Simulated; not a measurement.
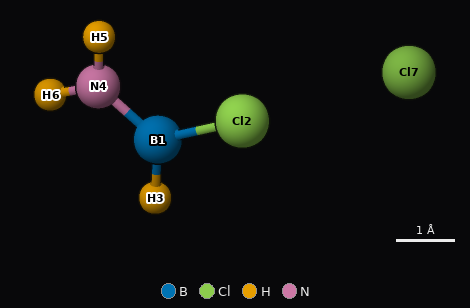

*The structure as given in the input (ball-and-stick view, seen at a tilt; atoms are numbered from 1 in the order of the input).*

Bond lengths as drawn: B–Cl 1.79 Å, B–H 1.18 Å, B–N 1.38 Å and H–N 1.00 Å.

## BNH3Cl2: molecular dynamics (part 1 of 3)

BNH3Cl2, multiplicity 2, computed with UHF/6-31G*.

It belongs to a series of runs on one base structure; here: dynamics from the highest image of the converged band. Figures and captions count atoms from 1; the log counts them from 0 in places.

**Input**
```yaml
crystal:
  periodic: [false, false, false]
  atoms:
    - { symbol: B, position_ang: [-0.094946, -0.0846, 0.010229] }
    - { symbol: Cl, position_ang: [0.022703, -1.296758, 1.320509] }
    - { symbol: H, position_ang: [0.852304, 0.585146, -0.217205] }
    - { symbol: "N", position_ang: [-1.271861, 0.041025, -0.701677] }
    - { symbol: H, position_ang: [-2.082802, -0.511342, -0.528051] }
    - { symbol: H, position_ang: [-1.375546, 0.703368, -1.4378] }
    - { symbol: Cl, position_ang: [0.035748, 0.56316, 4.663997] }
magnetization:
  spin_polarized: true
  initial_magnetization: 1
basis:
  gaussian: { orbitals: "6-31G*" }
hamiltonian:
  xc: hf
md:
  timestep: 0.5
  n_steps: 200
  ensemble: nve
  temperature: 300.0
  initial_velocities: maxwell_boltzmann
  seed: 10557
```

Hardware: 1 thread of Arm Neoverse V1, 24 GiB of memory available, shared host.

Launched with:
```bash
dft run input.yaml --threads 1 --pin off --max-ram 2048MiB --backend cpu --events-out ev --progress --plain --runs-dir out
```

**What the program printed**
```
Engine: dft, aarch64-unknown-linux-gnu
Functional definition: HF
  exchange = exact_x
  correlation = 0
804 factors; integrals over basis functions are off by at most 3.0e-4 eV
mean field evaluation 1: about -27202.4228 eV, gradient 1.9e1 eV
mean field evaluation 2: about -27202.4632 eV, gradient 1.9e1 eV
mean field evaluation 4: about -27208.2278 eV, gradient 4.7e0 eV
mean field evaluation 8: about -27208.6012 eV, gradient 3.2e-1 eV
mean field evaluation 16: about -27208.6051 eV, gradient 1.4e-4 eV
mean field evaluation 32: about -27208.5805 eV, gradient 5.5e-2 eV
mean field evaluation 64: about -27208.5768 eV, gradient 1.5e-1 eV
mean field evaluation 96: about -27208.5474 eV, gradient 3.7e-2 eV
mean field evaluation 128: about -27208.5193 eV, gradient 2.0e0 eV
mean field evaluation 160: about -27208.5418 eV, gradient 6.1e-1 eV
mean field -27208.60511147 eV, -999.8977951917 hartree, gradient 4.7e-6 eV, S^2 0.755049; 3 other end points of the search recorded, 0 dependent functions left out
the calculation of the forces begins
reference -27208.60511147 eV, -999.8977951917 hartree; 25, 24 occupied and 49, 50 virtual orbitals, 804 factors
md step     0: t =     0.00 fs  T =   300.0 K  F+E_penalty+E_count = -27208.60511147 eV  E_kin = 0.193890 eV  conserved = -27208.41122148 eV  (266 SCF iters)
these checks for a lower state are left out or cut short: starts, cluster_reference, orbital_swaps, neighbouring_geometries, increment
804 factors; integrals over basis functions are off by at most 2.9e-4 eV
mean field evaluation 192: about -27208.6014 eV, gradient 2.0e-5 eV
mean field -27208.60137306 eV, -999.8976578076 hartree, gradient 5.6e-6 eV, S^2 0.755050; 0 other end points of the search recorded, 0 dependent functions left out
the calculation of the forces begins
reference -27208.60137306 eV, -999.8976578076 hartree; 25, 24 occupied and 49, 50 virtual orbitals, 804 factors
md step     1: t =     0.50 fs  T =   294.3 K  F+E_penalty+E_count = -27208.60137306 eV  E_kin = 0.190232 eV  conserved = -27208.41114151 eV  (60 SCF iters)
[... from here on the SCF iterations and repeated set-up lines of each step are left out, up to the last step ...]
md step     2: t =     1.00 fs  T =   279.2 K  F+E_penalty+E_count = -27208.59139301 eV  E_kin = 0.180466 eV  conserved = -27208.41092673 eV  (59 SCF iters)
md step     3: t =     1.50 fs  T =   259.6 K  F+E_penalty+E_count = -27208.57849207 eV  E_kin = 0.167807 eV  conserved = -27208.41068471 eV  (99 SCF iters)
md step     4: t =     2.00 fs  T =   241.1 K  F+E_penalty+E_count = -27208.56639460 eV  E_kin = 0.155847 eV  conserved = -27208.41054714 eV  (100 SCF iters)
md step     5: t =     2.50 fs  T =   226.9 K  F+E_penalty+E_count = -27208.55724295 eV  E_kin = 0.146663 eV  conserved = -27208.41058030 eV  (100 SCF iters)
md step     6: t =     3.00 fs  T =   216.4 K  F+E_penalty+E_count = -27208.55060451 eV  E_kin = 0.139869 eV  conserved = -27208.41073595 eV  (100 SCF iters)
md step     7: t =     3.50 fs  T =   206.2 K  F+E_penalty+E_count = -27208.54417785 eV  E_kin = 0.133286 eV  conserved = -27208.41089168 eV  (97 SCF iters)
md step     8: t =     4.00 fs  T =   192.9 K  F+E_penalty+E_count = -27208.53562338 eV  E_kin = 0.124683 eV  conserved = -27208.41094018 eV  (100 SCF iters)
md step     9: t =     4.50 fs  T =   175.4 K  F+E_penalty+E_count = -27208.52420382 eV  E_kin = 0.113352 eV  conserved = -27208.41085163 eV  (98 SCF iters)
md step    10: t =     5.00 fs  T =   155.7 K  F+E_penalty+E_count = -27208.51127914 eV  E_kin = 0.100606 eV  conserved = -27208.41067347 eV  (97 SCF iters)
md step    11: t =     5.50 fs  T =   137.9 K  F+E_penalty+E_count = -27208.49960887 eV  E_kin = 0.089118 eV  conserved = -27208.41049076 eV  (92 SCF iters)
md step    12: t =     6.00 fs  T =   126.4 K  F+E_penalty+E_count = -27208.49204297 eV  E_kin = 0.081661 eV  conserved = -27208.41038215 eV  (93 SCF iters)
md step    13: t =     6.50 fs  T =   123.6 K  F+E_penalty+E_count = -27208.49028102 eV  E_kin = 0.079889 eV  conserved = -27208.41039212 eV  (95 SCF iters)
md step    14: t =     7.00 fs  T =   129.4 K  F+E_penalty+E_count = -27208.49415883 eV  E_kin = 0.083639 eV  conserved = -27208.41051994 eV  (93 SCF iters)
md step    15: t =     7.50 fs  T =   140.7 K  F+E_penalty+E_count = -27208.50165852 eV  E_kin = 0.090938 eV  conserved = -27208.41072054 eV  (96 SCF iters)
md step    16: t =     8.00 fs  T =   152.7 K  F+E_penalty+E_count = -27208.50963153 eV  E_kin = 0.098716 eV  conserved = -27208.41091595 eV  (99 SCF iters)
md step    17: t =     8.50 fs  T =   160.9 K  F+E_penalty+E_count = -27208.51503564 eV  E_kin = 0.104015 eV  conserved = -27208.41102056 eV  (99 SCF iters)
md step    18: t =     9.00 fs  T =   162.9 K  F+E_penalty+E_count = -27208.51626507 eV  E_kin = 0.105284 eV  conserved = -27208.41098078 eV  (102 SCF iters)
md step    19: t =     9.50 fs  T =   159.6 K  F+E_penalty+E_count = -27208.51395151 eV  E_kin = 0.103137 eV  conserved = -27208.41081418 eV  (100 SCF iters)
md step    20: t =    10.00 fs  T =   154.8 K  F+E_penalty+E_count = -27208.51065603 eV  E_kin = 0.100039 eV  conserved = -27208.41061664 eV  (101 SCF iters)
md step    21: t =    10.50 fs  T =   153.0 K  F+E_penalty+E_count = -27208.50938492 eV  E_kin = 0.098872 eV  conserved = -27208.41051291 eV  (100 SCF iters)
md step    22: t =    11.00 fs  T =   156.5 K  F+E_penalty+E_count = -27208.51170205 eV  E_kin = 0.101130 eV  conserved = -27208.41057179 eV  (100 SCF iters)
md step    23: t =    11.50 fs  T =   163.9 K  F+E_penalty+E_count = -27208.51669424 eV  E_kin = 0.105939 eV  conserved = -27208.41075540 eV  (101 SCF iters)
md step    24: t =    12.00 fs  T =   171.1 K  F+E_penalty+E_count = -27208.52153315 eV  E_kin = 0.110584 eV  conserved = -27208.41094905 eV  (100 SCF iters)
md step    25: t =    12.50 fs  T =   173.5 K  F+E_penalty+E_count = -27208.52320138 eV  E_kin = 0.112159 eV  conserved = -27208.41104284 eV  (100 SCF iters)
md step    26: t =    13.00 fs  T =   168.9 K  F+E_penalty+E_count = -27208.52018268 eV  E_kin = 0.109189 eV  conserved = -27208.41099404 eV  (98 SCF iters)
md step    27: t =    13.50 fs  T =   158.3 K  F+E_penalty+E_count = -27208.51315708 eV  E_kin = 0.102322 eV  conserved = -27208.41083530 eV  (103 SCF iters)
md step    28: t =    14.00 fs  T =   145.3 K  F+E_penalty+E_count = -27208.50453904 eV  E_kin = 0.093897 eV  conserved = -27208.41064223 eV  (102 SCF iters)
md step    29: t =    14.50 fs  T =   134.3 K  F+E_penalty+E_count = -27208.49731812 eV  E_kin = 0.086824 eV  conserved = -27208.41049373 eV  (96 SCF iters)
md step    30: t =    15.00 fs  T =   129.0 K  F+E_penalty+E_count = -27208.49381287 eV  E_kin = 0.083368 eV  conserved = -27208.41044453 eV  (91 SCF iters)
md step    31: t =    15.50 fs  T =   130.4 K  F+E_penalty+E_count = -27208.49479510 eV  E_kin = 0.084284 eV  conserved = -27208.41051083 eV  (96 SCF iters)
md step    32: t =    16.00 fs  T =   137.0 K  F+E_penalty+E_count = -27208.49922902 eV  E_kin = 0.088563 eV  conserved = -27208.41066642 eV  (96 SCF iters)
md step    33: t =    16.50 fs  T =   145.2 K  F+E_penalty+E_count = -27208.50469326 eV  E_kin = 0.093845 eV  conserved = -27208.41084814 eV  (95 SCF iters)
md step    34: t =    17.00 fs  T =   150.7 K  F+E_penalty+E_count = -27208.50838963 eV  E_kin = 0.097417 eV  conserved = -27208.41097311 eV  (96 SCF iters)
md step    35: t =    17.50 fs  T =   150.8 K  F+E_penalty+E_count = -27208.50843697 eV  E_kin = 0.097464 eV  conserved = -27208.41097291 eV  (97 SCF iters)
md step    36: t =    18.00 fs  T =   145.6 K  F+E_penalty+E_count = -27208.50490800 eV  E_kin = 0.094073 eV  conserved = -27208.41083492 eV  (93 SCF iters)
md step    37: t =    18.50 fs  T =   138.3 K  F+E_penalty+E_count = -27208.49998079 eV  E_kin = 0.089355 eV  conserved = -27208.41062546 eV  (95 SCF iters)
md step    38: t =    19.00 fs  T =   133.7 K  F+E_penalty+E_count = -27208.49689253 eV  E_kin = 0.086429 eV  conserved = -27208.41046307 eV  (95 SCF iters)
md step    39: t =    19.50 fs  T =   135.7 K  F+E_penalty+E_count = -27208.49813389 eV  E_kin = 0.087690 eV  conserved = -27208.41044424 eV  (68 SCF iters)
md step    40: t =    20.00 fs  T =   144.6 K  F+E_penalty+E_count = -27208.50399820 eV  E_kin = 0.093423 eV  conserved = -27208.41057513 eV  (97 SCF iters)
md step    41: t =    20.50 fs  T =   157.4 K  F+E_penalty+E_count = -27208.51248250 eV  E_kin = 0.101712 eV  conserved = -27208.41077072 eV  (67 SCF iters)
md step    42: t =    21.00 fs  T =   169.7 K  F+E_penalty+E_count = -27208.52056460 eV  E_kin = 0.109646 eV  conserved = -27208.41091843 eV  (98 SCF iters)
md step    43: t =    21.50 fs  T =   177.9 K  F+E_penalty+E_count = -27208.52592232 eV  E_kin = 0.114974 eV  conserved = -27208.41094838 eV  (99 SCF iters)
md step    44: t =    22.00 fs  T =   181.3 K  F+E_penalty+E_count = -27208.52803190 eV  E_kin = 0.117170 eV  conserved = -27208.41086205 eV  (98 SCF iters)
md step    45: t =    22.50 fs  T =   181.8 K  F+E_penalty+E_count = -27208.52818633 eV  E_kin = 0.117471 eV  conserved = -27208.41071484 eV  (95 SCF iters)
md step    46: t =    23.00 fs  T =   182.7 K  F+E_penalty+E_count = -27208.52865882 eV  E_kin = 0.118078 eV  conserved = -27208.41058056 eV  (97 SCF iters)
md step    47: t =    23.50 fs  T =   187.3 K  F+E_penalty+E_count = -27208.53154577 eV  E_kin = 0.121025 eV  conserved = -27208.41052077 eV  (95 SCF iters)
md step    48: t =    24.00 fs  T =   196.8 K  F+E_penalty+E_count = -27208.53778560 eV  E_kin = 0.127220 eV  conserved = -27208.41056569 eV  (95 SCF iters)
md step    49: t =    24.50 fs  T =   210.4 K  F+E_penalty+E_count = -27208.54667545 eV  E_kin = 0.135970 eV  conserved = -27208.41070519 eV  (90 SCF iters)
md step    50: t =    25.00 fs  T =   224.6 K  F+E_penalty+E_count = -27208.55603682 eV  E_kin = 0.145148 eV  conserved = -27208.41088929 eV  (98 SCF iters)
md step    51: t =    25.50 fs  T =   235.2 K  F+E_penalty+E_count = -27208.56301878 eV  E_kin = 0.151979 eV  conserved = -27208.41103980 eV  (98 SCF iters)
md step    52: t =    26.00 fs  T =   238.7 K  F+E_penalty+E_count = -27208.56532673 eV  E_kin = 0.154247 eV  conserved = -27208.41107969 eV  (98 SCF iters)
md step    53: t =    26.50 fs  T =   234.3 K  F+E_penalty+E_count = -27208.56239957 eV  E_kin = 0.151424 eV  conserved = -27208.41097602 eV  (97 SCF iters)
md step    54: t =    27.00 fs  T =   224.5 K  F+E_penalty+E_count = -27208.55587712 eV  E_kin = 0.145103 eV  conserved = -27208.41077395 eV  (334 SCF iters)
md step    55: t =    27.50 fs  T =   214.0 K  F+E_penalty+E_count = -27208.54887341 eV  E_kin = 0.138287 eV  conserved = -27208.41058602 eV  (127 SCF iters)
md step    56: t =    28.00 fs  T =   206.9 K  F+E_penalty+E_count = -27208.54425732 eV  E_kin = 0.133733 eV  conserved = -27208.41052447 eV  (128 SCF iters)
md step    57: t =    28.50 fs  T =   204.8 K  F+E_penalty+E_count = -27208.54296417 eV  E_kin = 0.132343 eV  conserved = -27208.41062117 eV  (125 SCF iters)
md step    58: t =    29.00 fs  T =   205.3 K  F+E_penalty+E_count = -27208.54351716 eV  E_kin = 0.132712 eV  conserved = -27208.41080551 eV  (126 SCF iters)
md step    59: t =    29.50 fs  T =   204.4 K  F+E_penalty+E_count = -27208.54308703 eV  E_kin = 0.132129 eV  conserved = -27208.41095836 eV  (130 SCF iters)
md step    60: t =    30.00 fs  T =   198.5 K  F+E_penalty+E_count = -27208.53929271 eV  E_kin = 0.128300 eV  conserved = -27208.41099267 eV  (117 SCF iters)
md step    61: t =    30.50 fs  T =   186.7 K  F+E_penalty+E_count = -27208.53155424 eV  E_kin = 0.120659 eV  conserved = -27208.41089526 eV  (125 SCF iters)
md step    62: t =    31.00 fs  T =   171.2 K  F+E_penalty+E_count = -27208.52133528 eV  E_kin = 0.110618 eV  conserved = -27208.41071722 eV  (126 SCF iters)
md step    63: t =    31.50 fs  T =   156.0 K  F+E_penalty+E_count = -27208.51138070 eV  E_kin = 0.100843 eV  conserved = -27208.41053756 eV  (124 SCF iters)
md step    64: t =    32.00 fs  T =   145.5 K  F+E_penalty+E_count = -27208.50448808 eV  E_kin = 0.094060 eV  conserved = -27208.41042790 eV  (122 SCF iters)
md step    65: t =    32.50 fs  T =   142.3 K  F+E_penalty+E_count = -27208.50237336 eV  E_kin = 0.091944 eV  conserved = -27208.41042916 eV  (125 SCF iters)
md step    66: t =    33.00 fs  T =   146.2 K  F+E_penalty+E_count = -27208.50501583 eV  E_kin = 0.094475 eV  conserved = -27208.41054114 eV  (130 SCF iters)
md step    67: t =    33.50 fs  T =   154.6 K  F+E_penalty+E_count = -27208.51066871 eV  E_kin = 0.099948 eV  conserved = -27208.41072062 eV  (121 SCF iters)
md step    68: t =    34.00 fs  T =   163.5 K  F+E_penalty+E_count = -27208.51655100 eV  E_kin = 0.105659 eV  conserved = -27208.41089249 eV  (131 SCF iters)
md step    69: t =    34.50 fs  T =   168.7 K  F+E_penalty+E_count = -27208.52003172 eV  E_kin = 0.109056 eV  conserved = -27208.41097613 eV  (122 SCF iters)
md step    70: t =    35.00 fs  T =   168.6 K  F+E_penalty+E_count = -27208.51987299 eV  E_kin = 0.108947 eV  conserved = -27208.41092566 eV  (134 SCF iters)
md step    71: t =    35.50 fs  T =   164.2 K  F+E_penalty+E_count = -27208.51690475 eV  E_kin = 0.106139 eV  conserved = -27208.41076598 eV  (135 SCF iters)
md step    72: t =    36.00 fs  T =   159.4 K  F+E_penalty+E_count = -27208.51360771 eV  E_kin = 0.103016 eV  conserved = -27208.41059166 eV  (134 SCF iters)
md step    73: t =    36.50 fs  T =   158.0 K  F+E_penalty+E_count = -27208.51265628 eV  E_kin = 0.102143 eV  conserved = -27208.41051314 eV  (132 SCF iters)
md step    74: t =    37.00 fs  T =   162.0 K  F+E_penalty+E_count = -27208.51525046 eV  E_kin = 0.104670 eV  conserved = -27208.41058061 eV  (138 SCF iters)
md step    75: t =    37.50 fs  T =   169.6 K  F+E_penalty+E_count = -27208.52035835 eV  E_kin = 0.109608 eV  conserved = -27208.41074985 eV  (138 SCF iters)
md step    76: t =    38.00 fs  T =   177.1 K  F+E_penalty+E_count = -27208.52537352 eV  E_kin = 0.114455 eV  conserved = -27208.41091869 eV  (132 SCF iters)
md step    77: t =    38.50 fs  T =   180.5 K  F+E_penalty+E_count = -27208.52766441 eV  E_kin = 0.116668 eV  conserved = -27208.41099627 eV  (131 SCF iters)
md step    78: t =    39.00 fs  T =   178.0 K  F+E_penalty+E_count = -27208.52597976 eV  E_kin = 0.115029 eV  conserved = -27208.41095100 eV  (131 SCF iters)
md step    79: t =    39.50 fs  T =   170.4 K  F+E_penalty+E_count = -27208.52097052 eV  E_kin = 0.110157 eV  conserved = -27208.41081319 eV  (129 SCF iters)
md step    80: t =    40.00 fs  T =   161.1 K  F+E_penalty+E_count = -27208.51474906 eV  E_kin = 0.104100 eV  conserved = -27208.41064883 eV  (131 SCF iters)
md step    81: t =    40.50 fs  T =   153.7 K  F+E_penalty+E_count = -27208.50987160 eV  E_kin = 0.099345 eV  conserved = -27208.41052634 eV  (133 SCF iters)
md step    82: t =    41.00 fs  T =   151.3 K  F+E_penalty+E_count = -27208.50825267 eV  E_kin = 0.097759 eV  conserved = -27208.41049324 eV  (132 SCF iters)
md step    83: t =    41.50 fs  T =   154.5 K  F+E_penalty+E_count = -27208.51040803 eV  E_kin = 0.099846 eV  conserved = -27208.41056171 eV  (132 SCF iters)
md step    84: t =    42.00 fs  T =   161.8 K  F+E_penalty+E_count = -27208.51526156 eV  E_kin = 0.104557 eV  conserved = -27208.41070453 eV  (132 SCF iters)
md step    85: t =    42.50 fs  T =   169.8 K  F+E_penalty+E_count = -27208.52058343 eV  E_kin = 0.109723 eV  conserved = -27208.41086061 eV  (130 SCF iters)
md step    86: t =    43.00 fs  T =   174.8 K  F+E_penalty+E_count = -27208.52395472 eV  E_kin = 0.112999 eV  conserved = -27208.41095559 eV  (130 SCF iters)
md step    87: t =    43.50 fs  T =   174.8 K  F+E_penalty+E_count = -27208.52392779 eV  E_kin = 0.112993 eV  conserved = -27208.41093436 eV  (130 SCF iters)
md step    88: t =    44.00 fs  T =   170.3 K  F+E_penalty+E_count = -27208.52085331 eV  E_kin = 0.110055 eV  conserved = -27208.41079858 eV  (130 SCF iters)
md step    89: t =    44.50 fs  T =   164.3 K  F+E_penalty+E_count = -27208.51682504 eV  E_kin = 0.106207 eV  conserved = -27208.41061842 eV  (129 SCF iters)
md step    90: t =    45.00 fs  T =   161.1 K  F+E_penalty+E_count = -27208.51458803 eV  E_kin = 0.104089 eV  conserved = -27208.41049943 eV  (129 SCF iters)
md step    91: t =    45.50 fs  T =   163.1 K  F+E_penalty+E_count = -27208.51594177 eV  E_kin = 0.105428 eV  conserved = -27208.41051389 eV  (128 SCF iters)
md step    92: t =    46.00 fs  T =   170.2 K  F+E_penalty+E_count = -27208.52065182 eV  E_kin = 0.110000 eV  conserved = -27208.41065162 eV  (129 SCF iters)
md step    93: t =    46.50 fs  T =   179.1 K  F+E_penalty+E_count = -27208.52660402 eV  E_kin = 0.115775 eV  conserved = -27208.41082921 eV  (134 SCF iters)
md step    94: t =    47.00 fs  T =   185.9 K  F+E_penalty+E_count = -27208.53106522 eV  E_kin = 0.120117 eV  conserved = -27208.41094789 eV  (135 SCF iters)
md step    95: t =    47.50 fs  T =   187.6 K  F+E_penalty+E_count = -27208.53219742 eV  E_kin = 0.121247 eV  conserved = -27208.41095055 eV  (134 SCF iters)
md step    96: t =    48.00 fs  T =   184.3 K  F+E_penalty+E_count = -27208.52995824 eV  E_kin = 0.119115 eV  conserved = -27208.41084281 eV  (134 SCF iters)
md step    97: t =    48.50 fs  T =   178.5 K  F+E_penalty+E_count = -27208.52603899 eV  E_kin = 0.115360 eV  conserved = -27208.41067858 eV  (134 SCF iters)
md step    98: t =    49.00 fs  T =   174.1 K  F+E_penalty+E_count = -27208.52303678 eV  E_kin = 0.112507 eV  conserved = -27208.41052929 eV  (134 SCF iters)
md step    99: t =    49.50 fs  T =   174.6 K  F+E_penalty+E_count = -27208.52332787 eV  E_kin = 0.112872 eV  conserved = -27208.41045560 eV  (135 SCF iters)
md step   100: t =    50.00 fs  T =   182.0 K  F+E_penalty+E_count = -27208.52810110 eV  E_kin = 0.117614 eV  conserved = -27208.41048757 eV  (134 SCF iters)
md step   101: t =    50.50 fs  T =   195.4 K  F+E_penalty+E_count = -27208.53687616 eV  E_kin = 0.126261 eV  conserved = -27208.41061537 eV  (136 SCF iters)
md step   102: t =    51.00 fs  T =   211.8 K  F+E_penalty+E_count = -27208.54766094 eV  E_kin = 0.136871 eV  conserved = -27208.41079036 eV  (134 SCF iters)
md step   103: t =    51.50 fs  T =   227.1 K  F+E_penalty+E_count = -27208.55772249 eV  E_kin = 0.146783 eV  conserved = -27208.41093973 eV  (127 SCF iters)
md step   104: t =    52.00 fs  T =   237.9 K  F+E_penalty+E_count = -27208.56472828 eV  E_kin = 0.153733 eV  conserved = -27208.41099545 eV  (133 SCF iters)
md step   105: t =    52.50 fs  T =   242.7 K  F+E_penalty+E_count = -27208.56778797 eV  E_kin = 0.156856 eV  conserved = -27208.41093208 eV  (133 SCF iters)
md step   106: t =    53.00 fs  T =   243.0 K  F+E_penalty+E_count = -27208.56782418 eV  E_kin = 0.157034 eV  conserved = -27208.41079032 eV  (332 SCF iters)
```

Time and hardware: the run behind this (7 atoms in its input) took 11 min on one thread of Arm Neoverse V1. The machine was shared with other jobs. The program was a development build.
